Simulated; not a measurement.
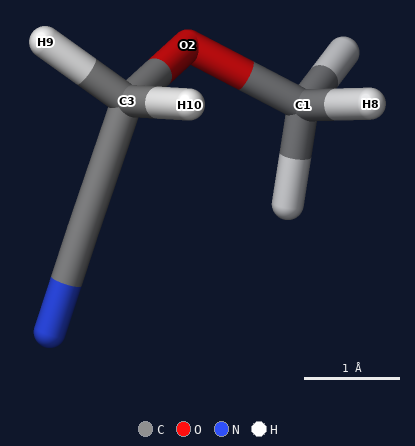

Figure 1. The starting structure (stick view, seen at a tilt; atoms are numbered from 1 in the order of the input). Bond lengths as drawn: C–C 1.47 Å, C–H 1.09 to 1.10 Å, C–N 1.15 Å and C–O 1.39 to 1.41 Å.

Run report: C3H5NO, geometry relaxation

System: C3H5NO, SMILES COCC#N.
Method: HF/3-21G, RHF.

The geometry comes from this level: PBE0-D4/def2-TZVP. Figures and captions count atoms from 1; the log counts them from 0 in places.

## What the program printed
```
The last accepted step is kept in runs//last_step.txt (removed where the run ends without a failure and the disk answers)
Functional definition: HF
  name "HF"
  exchange = exact_x
  correlation = 0
761 factors; integrals over basis functions are off by at most 5.1e-4 eV
mean field evaluation 1: about -6647.7722 eV, gradient 3.5e1 eV
mean field evaluation 2: about -6648.0585 eV, gradient 3.5e1 eV
mean field evaluation 4: about -6651.0885 eV, gradient 3.6e0 eV
mean field evaluation 8: about -6651.1422 eV, gradient 3.5e-1 eV
mean field -6651.14274732 eV, -244.4249876576 hartree, gradient 2.2e-5 eV, S^2 0.000000; 0 other end points of the search recorded, 0 dependent functions left out
the calculation of the forces begins
reference -6651.14274732 eV, -244.4249876576 hartree; 19, 19 occupied and 36, 36 virtual orbitals, 761 factors
relax step   1: F+E_penalty+E_count = -6651.14274732 eV  Δ(F+E_penalty+E_count) = +0.000e0 eV  max|allowed force component| = 1.443e0 eV/Å  Δτ_max = 0.0000 Å  (38 SCF iters, accepted)
these checks for a lower state are left out or cut short: starts, cluster_reference, orbital_swaps, neighbouring_geometries, increment
761 factors; integrals over basis functions are off by at most 5.2e-4 eV
mean field evaluation 16: about -6651.2004 eV, gradient 8.9e-1 eV
mean field -6651.20221656 eV, -244.4271731118 hartree, gradient 9.4e-6 eV, S^2 0.000000; 0 other end points of the search recorded, 0 dependent functions left out
the calculation of the forces begins
reference -6651.20221656 eV, -244.4271731118 hartree; 19, 19 occupied and 36, 36 virtual orbitals, 761 factors
relax step   2: F+E_penalty+E_count = -6651.20221656 eV  Δ(F+E_penalty+E_count) = -5.947e-2 eV  max|allowed force component| = 5.410e-1 eV/Å  Δτ_max = 0.0568 Å  (40 SCF iters, accepted)
these checks for a lower state are left out or cut short: starts, cluster_reference, orbital_swaps, neighbouring_geometries, increment
761 factors; integrals over basis functions are off by at most 5.3e-4 eV
mean field -6651.21034098 eV, -244.4274716786 hartree, gradient 9.6e-6 eV, S^2 0.000000; 0 other end points of the search recorded, 0 dependent functions left out
the calculation of the forces begins
reference -6651.21034098 eV, -244.4274716786 hartree; 19, 19 occupied and 36, 36 virtual orbitals, 761 factors
relax step   3: F+E_penalty+E_count = -6651.21034098 eV  Δ(F+E_penalty+E_count) = -8.124e-3 eV  max|allowed force component| = 1.562e-1 eV/Å  Δτ_max = 0.0092 Å  (40 SCF iters, accepted)
these checks for a lower state are left out or cut short: starts, cluster_reference, orbital_swaps, neighbouring_geometries, increment
761 factors; integrals over basis functions are off by at most 5.3e-4 eV
mean field evaluation 32: about -6650.8816 eV, gradient 1.1e0 eV
mean field -6651.21131223 eV, -244.4275073715 hartree, gradient 9.7e-6 eV, S^2 0.000000; 0 other end points of the search recorded, 0 dependent functions left out
the calculation of the forces begins
reference -6651.21131223 eV, -244.4275073715 hartree; 19, 19 occupied and 36, 36 virtual orbitals, 761 factors
relax step   4: F+E_penalty+E_count = -6651.21131223 eV  Δ(F+E_penalty+E_count) = -9.713e-4 eV  max|allowed force component| = 3.479e-2 eV/Å  Δτ_max = 0.0066 Å  (41 SCF iters, accepted)
these checks for a lower state are left out or cut short: starts, cluster_reference, orbital_swaps, neighbouring_geometries, increment
761 factors; integrals over basis functions are off by at most 5.3e-4 eV
mean field -6651.21135168 eV, -244.4275088214 hartree, gradient 9.6e-6 eV, S^2 0.000000; 0 other end points of the search recorded, 0 dependent functions left out
the calculation of the forces begins
reference -6651.21135168 eV, -244.4275088214 hartree; 19, 19 occupied and 36, 36 virtual orbitals, 761 factors
relax step   5: F+E_penalty+E_count = -6651.21135168 eV  Δ(F+E_penalty+E_count) = -3.945e-5 eV  max|allowed force component| = 1.596e-2 eV/Å  Δτ_max = 0.0026 Å  (41 SCF iters, accepted)
these checks for a lower state are left out or cut short: starts, cluster_reference, orbital_swaps, neighbouring_geometries, increment
761 factors; integrals over basis functions are off by at most 5.3e-4 eV
mean field -6651.21136169 eV, -244.4275091891 hartree, gradient 9.7e-6 eV, S^2 0.000000; 0 other end points of the search recorded, 0 dependent functions left out
the calculation of the forces begins
reference -6651.21136169 eV, -244.4275091891 hartree; 19, 19 occupied and 36, 36 virtual orbitals, 761 factors
relax step   6: F+E_penalty+E_count = -6651.21136169 eV  Δ(F+E_penalty+E_count) = -1.001e-5 eV  max|allowed force component| = 4.782e-3 eV/Å  Δτ_max = 0.0017 Å  (39 SCF iters, accepted)
these checks for a lower state are left out or cut short: starts, cluster_reference, orbital_swaps, neighbouring_geometries, increment
761 factors; integrals over basis functions are off by at most 5.3e-4 eV
mean field evaluation 64: about -6651.2114 eV, gradient 1.9e-5 eV
mean field -6651.21135523 eV, -244.4275089518 hartree, gradient 9.6e-6 eV, S^2 0.000000; 0 other end points of the search recorded, 0 dependent functions left out
the calculation of the forces begins
reference -6651.21135523 eV, -244.4275089518 hartree; 19, 19 occupied and 36, 36 virtual orbitals, 761 factors
relax step   7: F+E_penalty+E_count = -6651.21135523 eV  Δ(F+E_penalty+E_count) = +6.459e-6 eV  max|allowed force component| = 1.164e-2 eV/Å  Δτ_max = 0.0013 Å  (40 SCF iters, rejected (line search))
these checks for a lower state are left out or cut short: starts, cluster_reference, orbital_swaps, neighbouring_geometries, increment
761 factors; integrals over basis functions are off by at most 5.3e-4 eV
mean field -6651.21136403 eV, -244.4275092751 hartree, gradient 9.7e-6 eV, S^2 0.000000; 0 other end points of the search recorded, 0 dependent functions left out
the calculation of the forces begins
reference -6651.21136403 eV, -244.4275092751 hartree; 19, 19 occupied and 36, 36 virtual orbitals, 761 factors
relax step   8: F+E_penalty+E_count = -6651.21136403 eV  Δ(F+E_penalty+E_count) = -2.341e-6 eV  max|allowed force component| = 6.082e-4 eV/Å  Δτ_max = 0.0006 Å  (40 SCF iters, accepted)
761 factors; integrals over basis functions are off by at most 5.3e-4 eV
mean field evaluation 96: about -6651.2114 eV, gradient 1.5e-3 eV
```

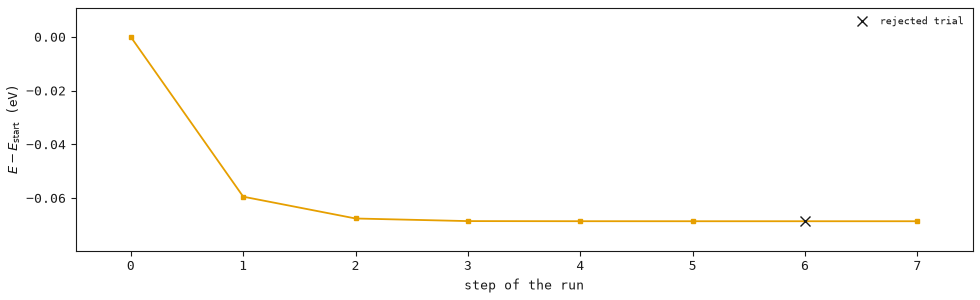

Figure 2. Progress of the relaxation, step by step (the first geometry is step 0 here and step 1 in the log).

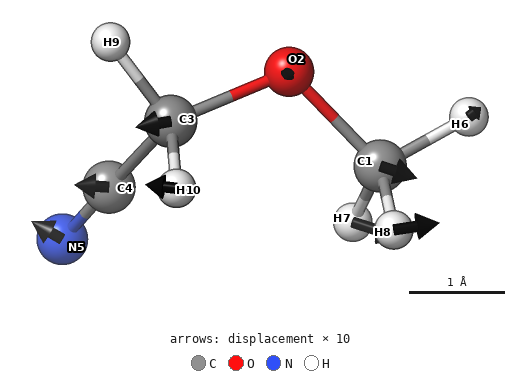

Figure 3. The starting structure with the displacements as black arrows, magnified 10 times (ball-and-stick view, seen at a tilt). The two geometries are laid on each other by the best rigid fit. After 7 geometry steps the energy has fallen by 0.069 eV. Largest force component: 1.4 eV/Å at the start, 0.00061 eV/Å at the end. The line search rejected the trial step at point 6 (counted from 0) and went back. H7 moves most after the best rigid fit: 0.055 Å. By element the largest moves are H 0.055 Å, C 0.042 Å, N 0.038 Å, O 0.012 Å. Among the contacts that change: C1–O2 1.410 → 1.443 Å, O2–C3 1.392 → 1.424 Å, C1–H7 1.096 → 1.083 Å, C1–H6 1.089 → 1.078 Å. (Atoms are counted from 1 in the order of the input.)

```
mean field -6651.21136403 eV, -244.4275092751 hartree, gradient 9.7e-6 eV, S^2 0.000000; 1 other end points of the search recorded, 0 dependent functions left out
the calculation of the forces begins
reference -6651.21136403 eV, -244.4275092751 hartree; 19, 19 occupied and 36, 36 virtual orbitals, 761 factors
Total energy: -6651.21136403 eV, -244.4275092751 hartree
Atom 0 at    -1.379121     0.206591     0.167199 Å, force    -0.000123     0.000113     0.000120 eV/Å
Atom 1 at    -0.467803    -0.294734    -0.833490 Å, force    -0.000441     0.000352    -0.000308 eV/Å
Atom 2 at     0.834979    -0.611685    -0.352957 Å, force     0.000337    -0.000608    -0.000170 eV/Å
Atom 3 at     1.577408     0.581051     0.080952 Å, force     0.000224    -0.000366     0.000570 eV/Å
Atom 4 at     2.137837     1.512822     0.418606 Å, force    -0.000219     0.000243    -0.000471 eV/Å
Atom 5 at    -2.318179     0.367285    -0.336629 Å, force     0.000077     0.000054    -0.000098 eV/Å
Atom 6 at    -1.025303     1.140716     0.585153 Å, force    -0.000023    -0.000030     0.000244 eV/Å
Atom 7 at    -1.512513    -0.515286     0.965792 Å, force    -0.000100    -0.000075    -0.000033 eV/Å
Atom 8 at     1.359720    -1.078664    -1.172175 Å, force     0.000136     0.000083     0.000091 eV/Å
Atom 9 at     0.793006    -1.308097     0.477559 Å, force     0.000131     0.000235     0.000055 eV/Å
Dipole moment:    -0.347196    -0.530855     0.161106 e Å
```

## Trajectory as extended XYZ (Å, eV, eV/Å), 8 frames, from step=1 to step=8
```
10
Properties=species:S:1:pos:R:3:forces:R:3 step=1 energy=-6651.14275
C    -1.3411    0.1991    0.1521   -1.2207   0.5800   0.8569
O    -0.4733   -0.3027   -0.8400   -0.2256  -0.0982  -0.8169
C     0.7973   -0.6043   -0.3578    1.4430  -0.9161   0.1227
C     1.5407    0.5848    0.0857    0.7801   1.3100   0.5402
N     2.1068    1.5202    0.4391   -0.7234  -1.2276  -0.4815
H    -2.3045    0.3649   -0.3270    0.3167  -0.0439   0.2099
H    -0.9752    1.1470    0.5632   -0.1684  -0.3847  -0.1244
H    -1.4636   -0.5219    0.9707    0.0316   0.3010  -0.2690
H     1.3532   -1.0764   -1.1707   -0.2344   0.1618   0.3176
H     0.7598   -1.3108    0.4847    0.0012   0.3178  -0.3556
10
Properties=species:S:1:pos:R:3:forces:R:3 step=2 energy=-6651.20222
C    -1.3744    0.2033    0.1583   -0.3369   0.2116   0.5003
O    -0.4675   -0.2952   -0.8284   -0.1548  -0.0249  -0.4522
C     0.8255   -0.6062   -0.3588    0.5410  -0.2680   0.2571
C     1.5765    0.5817    0.0813   -0.2080  -0.2563  -0.1117
N     2.1432    1.5045    0.4259    0.1714   0.2715   0.0945
H    -2.3244    0.3607   -0.3316    0.1221  -0.0466  -0.0371
H    -1.0299    1.1446    0.5783   -0.0026  -0.0939  -0.0790
H    -1.5048   -0.5102    0.9704    0.0263   0.0427  -0.1061
H     1.3630   -1.0779   -1.1719   -0.1315   0.0747   0.0427
H     0.7929   -1.3053    0.4765   -0.0269   0.0892  -0.1086
10
Properties=species:S:1:pos:R:3:forces:R:3 step=3 energy=-6651.21034
C    -1.3805    0.2057    0.1648   -0.0748   0.0575   0.1562
O    -0.4675   -0.2939   -0.8291   -0.0454  -0.0175  -0.1499
C     0.8330   -0.6100   -0.3550    0.1556  -0.0014   0.1042
C     1.5810    0.5812    0.0808   -0.0715  -0.0980  -0.0292
N     2.1470    1.5077    0.4220    0.0379   0.0714   0.0178
H    -2.3217    0.3607   -0.3366    0.0074  -0.0096  -0.0316
H    -1.0349    1.1439    0.5818    0.0185  -0.0061  -0.0180
H    -1.5132   -0.5108    0.9691    0.0145  -0.0107  -0.0199
H     1.3593   -1.0768   -1.1731   -0.0209   0.0058  -0.0262
H     0.7974   -1.3077    0.4754   -0.0212   0.0085  -0.0034
10
Properties=species:S:1:pos:R:3:forces:R:3 step=4 energy=-6651.21131
C    -1.3801    0.2067    0.1672   -0.0004   0.0020   0.0044
O    -0.4681   -0.2947   -0.8326   -0.0054  -0.0035  -0.0099
C     0.8348   -0.6117   -0.3535    0.0183   0.0348   0.0124
C     1.5785    0.5814    0.0812   -0.0064  -0.0288  -0.0015
N     2.1415    1.5109    0.4208   -0.0064   0.0023  -0.0055
H    -2.3195    0.3638   -0.3372    0.0001   0.0018   0.0023
H    -1.0285    1.1427    0.5830    0.0014  -0.0002  -0.0013
H    -1.5119   -0.5133    0.9677    0.0010  -0.0023  -0.0012
H     1.3589   -1.0776   -1.1736    0.0014  -0.0018   0.0005
H     0.7945   -1.3081    0.4770   -0.0037  -0.0041  -0.0001
10
Properties=species:S:1:pos:R:3:forces:R:3 step=5 energy=-6651.21135
C    -1.3794    0.2067    0.1672    0.0031  -0.0019  -0.0035
O    -0.4682   -0.2950   -0.8335   -0.0008   0.0003   0.0024
C     0.8347   -0.6117   -0.3532    0.0036   0.0160   0.0013
C     1.5774    0.5813    0.0811    0.0015  -0.0112   0.0031
N     2.1394    1.5118    0.4200   -0.0060  -0.0009  -0.0048
H    -2.3188    0.3657   -0.3365   -0.0012   0.0011   0.0007
H    -1.0262    1.1416    0.5837   -0.0002   0.0006   0.0009
H    -1.5116   -0.5144    0.9667   -0.0004  -0.0004   0.0004
H     1.3595   -1.0780   -1.1727    0.0010  -0.0020  -0.0003
H     0.7933   -1.3080    0.4773   -0.0006  -0.0015  -0.0001
10
Properties=species:S:1:pos:R:3:forces:R:3 step=6 energy=-6651.21136
C    -1.3792    0.2066    0.1672    0.0012  -0.0011  -0.0021
O    -0.4680   -0.2949   -0.8336   -0.0003   0.0009   0.0018
C     0.8349   -0.6116   -0.3530   -0.0027   0.0003  -0.0018
C     1.5771    0.5812    0.0809    0.0048  -0.0011   0.0030
N     2.1382    1.5124    0.4190   -0.0024   0.0012  -0.0018
H    -2.3183    0.3671   -0.3365    0.0001   0.0002   0.0000
H    -1.0253    1.1408    0.5848   -0.0003   0.0001   0.0005
H    -1.5123   -0.5152    0.9659   -0.0003   0.0001   0.0002
H     1.3598   -1.0785   -1.1722   -0.0003  -0.0002   0.0002
H     0.7930   -1.3079    0.4776    0.0003  -0.0005  -0.0001
10
Properties=species:S:1:pos:R:3:forces:R:3 step=7 energy=-6651.21136 accepted=F
C    -1.3794    0.2065    0.1672    0.0002   0.0004   0.0008
O    -0.4680   -0.2948   -0.8334    0.0050   0.0045   0.0023
C     0.8350   -0.6115   -0.3529    0.0059  -0.0086   0.0013
C     1.5783    0.5807    0.0810   -0.0110   0.0116  -0.0026
N     2.1382    1.5129    0.4183    0.0023  -0.0048   0.0001
H    -2.3184    0.3673   -0.3368    0.0002   0.0000  -0.0001
H    -1.0256    1.1406    0.5854    0.0003  -0.0002  -0.0003
H    -1.5130   -0.5154    0.9657    0.0002  -0.0002  -0.0004
H     1.3597   -1.0785   -1.1721   -0.0013  -0.0010  -0.0006
H     0.7933   -1.3078    0.4776   -0.0019  -0.0017  -0.0005
10
Properties=species:S:1:pos:R:3:forces:R:3 step=8 energy=-6651.21136
C    -1.3791    0.2066    0.1672   -0.0001   0.0001   0.0001
O    -0.4678   -0.2947   -0.8335   -0.0004   0.0004  -0.0003
C     0.8350   -0.6117   -0.3530    0.0003  -0.0006  -0.0002
C     1.5774    0.5811    0.0810    0.0002  -0.0004   0.0006
N     2.1378    1.5128    0.4186   -0.0002   0.0002  -0.0005
H    -2.3182    0.3673   -0.3366    0.0001   0.0001  -0.0001
H    -1.0253    1.1407    0.5852    0.0000   0.0000   0.0002
H    -1.5125   -0.5153    0.9658   -0.0001  -0.0001   0.0000
H     1.3597   -1.0787   -1.1722    0.0001   0.0001   0.0001
H     0.7930   -1.3081    0.4776    0.0001   0.0002   0.0001
```

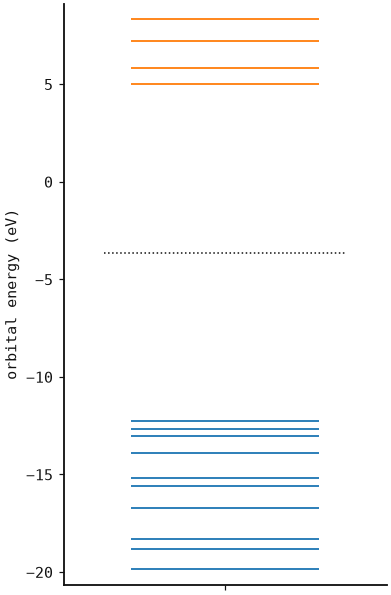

Figure 4. Orbital energies near the frontier; the dotted line parts filled from empty levels, and levels within 0.02 eV of each other stand side by side. Highest filled −12.28 eV, lowest empty 5.03 eV, 17.31 eV apart.

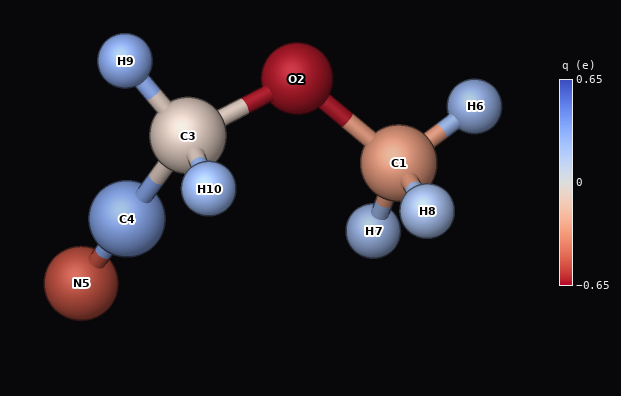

Figure 5. Mulliken charges, as the colour of each atom (ball-and-stick view, seen at a tilt; atoms are numbered from 1 in the order of the input). By element: C −0.28 to +0.30, O −0.62, N −0.50 and H +0.19 to +0.29 e.

This output came from the following input.

## The input
```yaml
crystal:
  periodic: [false, false, false]
  atoms:
    - {symbol: C, position_ang: [-1.341100, 0.199110, 0.152100]}
    - {symbol: O, position_ang: [-0.473260, -0.302690, -0.840000]}
    - {symbol: C, position_ang: [0.797320, -0.604320, -0.357810]}
    - {symbol: C, position_ang: [1.540660, 0.584770, 0.085690]}
    - {symbol: "N", position_ang: [2.106760, 1.520210, 0.439110]}
    - {symbol: H, position_ang: [-2.304540, 0.364860, -0.326950]}
    - {symbol: H, position_ang: [-0.975200, 1.147050, 0.563190]}
    - {symbol: H, position_ang: [-1.463610, -0.521860, 0.970710]}
    - {symbol: H, position_ang: [1.353170, -1.076370, -1.170700]}
    - {symbol: H, position_ang: [0.759830, -1.310760, 0.484670]}
basis:
  gaussian:
    orbitals: 3-21G.json
total_charge: 0
hamiltonian:
  xc: hf
relax:
  f_tol: 0.002
output: {orbitals: {seedname: orbitals}}
```

Run as:
```bash
dft run in.yaml --threads 1 --pin off --max-ram 2610MiB --events-out events.jsonl --progress --plain --runs-dir runs
```

## Summary

- outcome: converged
- total energy: −244.427509 hartree
- basis functions: 55
- largest force: 0.001 eV/Å
- SCF solution under orbital rotations: stable
- HOMO: −12.28 eV
- LUMO: 5.03 eV
- dipole moment: 3.14 D
- hardware: 1 thread of Intel Xeon (Sapphire Rapids), 32 GiB of memory available, shared host
- wall time: 6.6 s
- peak memory: 0.14 GiB
